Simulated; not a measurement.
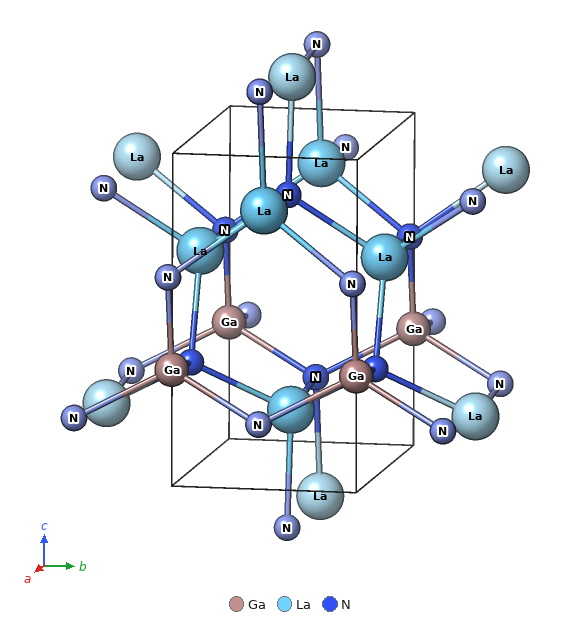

The image is a ball-and-stick drawing of a crystal, viewed slightly off an axis. Thin lines show the conventional unit cell, with boundary atoms drawn in all their periodic places. The first bonded neighbours in the surrounding cells are also shown, in fainter colours.

La$_{3}$GaN$_{4}$, space group Pm (No. 6), a = 5.743 Å, b = 3.849 Å, c = 6.880 Å, α = 90.00°, β = 91.00°, γ = 90.00°. Provenance: a structure type filled with these elements by a generator (whether the compound takes this form wasn't checked). Earlier steps of the study may have refined or changed the cell and positions. The program was used for an electronic-structure calculation on it.

This one geometry was computed with an electronic-structure code (DFT, plane waves, PAW) at five levels of theory: HSE06, PBE, PBE with spin-orbit coupling, r2SCAN and PBE0. It was relaxed beforehand with r2SCAN.

Which level gives the highest pressure at this volume, and what does that say about its equilibrium volume?

Highest: PBE (1.3 GPa) and PBE with spin-orbit coupling (1.2 GPa), which points to the largest equilibrium volume. Lowest, with the smallest volume: HSE06 (-0.7 GPa) and PBE0 (-0.7 GPa). Levels within 0.5 GPa of each other can't be told apart.

How does the band gap change with the level of theory?

PBE with spin-orbit coupling: a gap of 0.60 eV, indirect; PBE: a gap of 0.61 eV, indirect; r2SCAN: a gap of 0.86 eV, indirect; HSE06: a gap of 1.53 eV, indirect; PBE0: a gap of 2.22 eV, indirect.

Collect the results in a table.

| level | cutoff (eV) | k-mesh of the run's cell | gap (eV) | pressure (GPa) |
| --- | --- | --- | --- | --- |
| HSE06 | 420 | 4×4×2 | 1.53 | -0.7 |
| PBE | 420 | 4×6×4 | 0.61 | 1.3 |
| PBE with spin-orbit coupling | 420 | 4×6×4 | 0.60 | 1.2 |
| r2SCAN | 500 | 4×6×4 | 0.86 | 0.0 |
| PBE0 | 420 | 4×4×2 | 2.22 | -0.7 |

Gaps are taken on the k-mesh, the band path or extra points of each run.

Timing: 5 timed runs behind this (inputs of 8 atoms) took 6.7 to 51 s of wall time each (median 26 s), on 2 threads of AMD EPYC 7R13 (Zen 3), plus one NVIDIA H100 GPU for 3 of the runs. Among them: PBE band structure, 23 s on 2 threads; r2SCAN single point, 26 s on 2 threads; HSE06 single point, 43 s on one NVIDIA H100 GPU, with 2 threads; PBE0 single point, 51 s on one NVIDIA H100 GPU, with 2 threads. This isn't a like-for-like benchmark. The hosts were shared with other jobs. The program was a development build.
